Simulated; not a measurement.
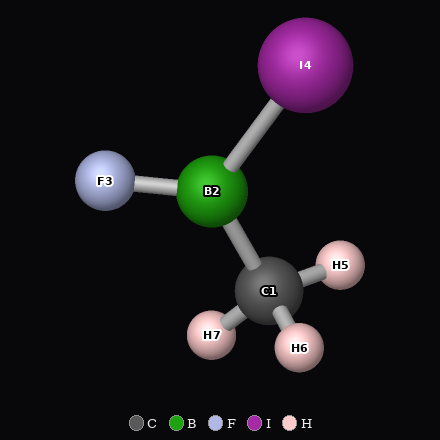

The system is CH₃BFI (SMILES CB(F)I) with the probe H; the picture shows it without the atoms that are moved over the map. 
- The probe is moved over a plane parallel to the molecule's main plane, 3.10 Å above it.
- First axis: x of the probe's H atom. Second axis: y of the probe's H atom.
- Nothing is relaxed (molecule and probe rigid).
- Grid: 19 × 17 points.
- Points are written as (first, second).
- Energies: cm⁻¹, counted from the lowest grid point.
- Level of theory: UHF/def2-SVP.

Range: x of the probe's H atom from −3.51 to 3.51 Å; y of the probe's H atom from −3.12 to 3.12 Å.

Question: What will the energy surface look like?

Answer: The lowest grid point is at (−2.34 Å, 3.12 Å). It lies at the edge of the scanned range, so the true minimum may lie outside. The energy also falls towards the edge at (−3.51 Å, −3.12 Å) [nearest 1 H at 3.47 Å] (4.8 cm⁻¹ above the lowest) and (3.51 Å, −3.12 Å) (5 cm⁻¹ above the lowest), where a further well may lie outside the range. The highest grid point, (1.95 Å, −0.39 Å) [nearest 1 I at 3.10 Å], lies 586 cm⁻¹ above the lowest.

```
y of the probe's H atom ↓, x of the probe's H atom →  −3.12  −2.34  −1.56  −0.78  0.00  0.78  1.56  2.34  3.12
                                                3.12      1      0      1      3     3     2     2     1     0
                                                2.34      0      1     10     23    26    25    28    26    15
                                                1.56      1      8     30     63    81   100   129   122    72
                                                0.78      7     26     65    111   155   240   341   327   190
                                                0.00     26     88    178    217   232   365   542   522   299
                                               −0.78     56    200    394    406   290   345   506   493   282
                                               −1.56     65    239    470    454   254   205   281   276   160
                                               −2.34     39    142    274    259   131    77    94    93    54
                                               −3.12     12     43     81     75    36    15    16    17     9
```

The table holds every second grid line.

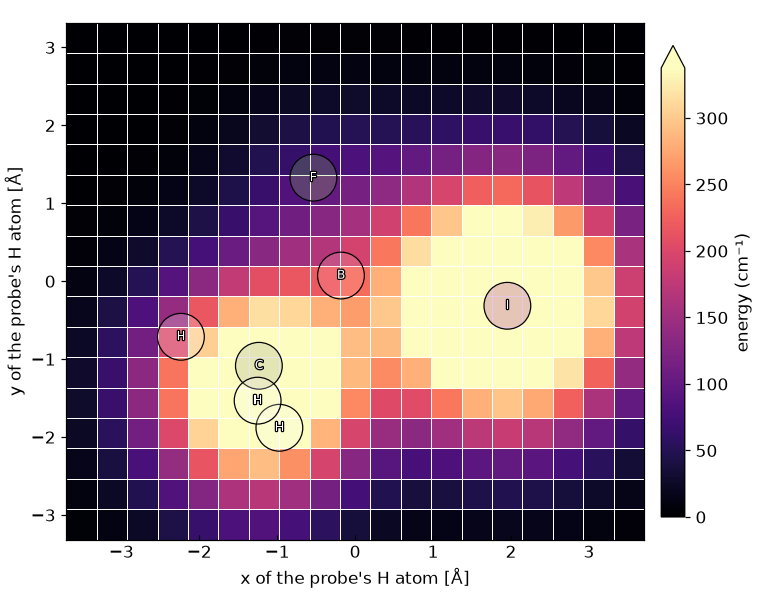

The picture shows one coloured cell a grid point, labelled circles for the molecule's atoms, projected on the plane, one colour for all values above the top of the scale.

Each point was launched as `dft run input.yaml --threads 1 --pin off --max-ram 2560MiB --backend cpu --events-out ev --progress --plain --runs-dir out`. The whole map (323 points run) took 13 min on 1 thread of Arm Neoverse V2, with other jobs on the host.
